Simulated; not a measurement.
# Band structure of 1T-CdCl₂ monolayer in an electric field

1T-CdCl₂ monolayer; a = 3.849 Å in the plane. Calculated with the PBE functional (a plane-wave cutoff of 420 eV and 12 × 12 × 1 k-points). The field stands at right angles to the layer. Each panel has its zero at its own valence-band top.

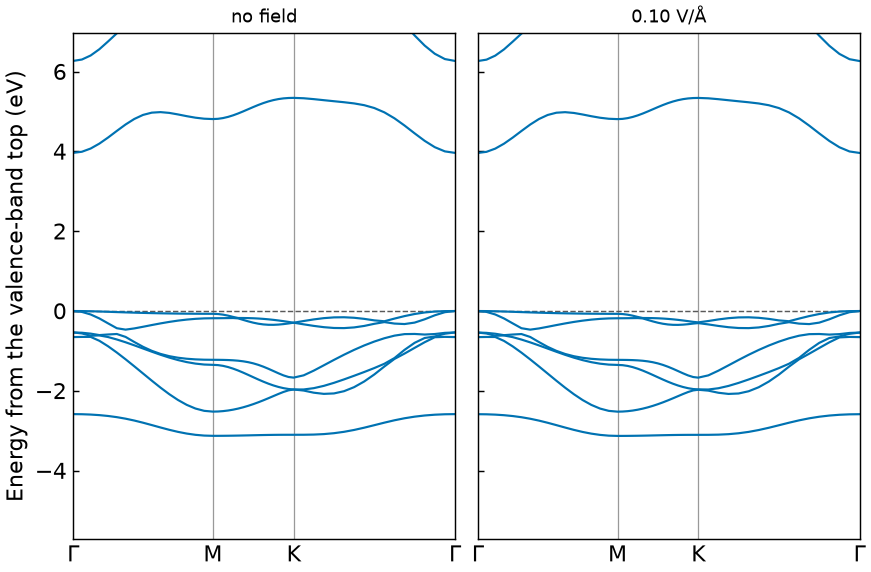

| field | gap on the path (eV) | smallest vertical gap (eV) | valence top | conduction bottom |
| --- | --- | --- | --- | --- |
| no field | 3.96 | 3.96 | Γ | Γ |
| 0.10 V/Å | 3.96 | 3.96 | Γ | Γ |

The gap on this path changes by less than 0.01 eV. Gaps from PBE tend to fall short of measured ones, often by a third or more. The run leaves out spin–orbit coupling, which splits some of these bands by up to a few tenths of an eV.

Measured cost of the runs behind these results (PBE-D3(BJ), CdCl2, 3 atoms, k-mesh 12×12×1, cutoff 420 eV), all on 2 threads of Arm Neoverse N1, shared host:

| run | wall time |
| --- | --- |
| SCF, bands and DOS | 19 s |
| SCF and bands | 18 s |
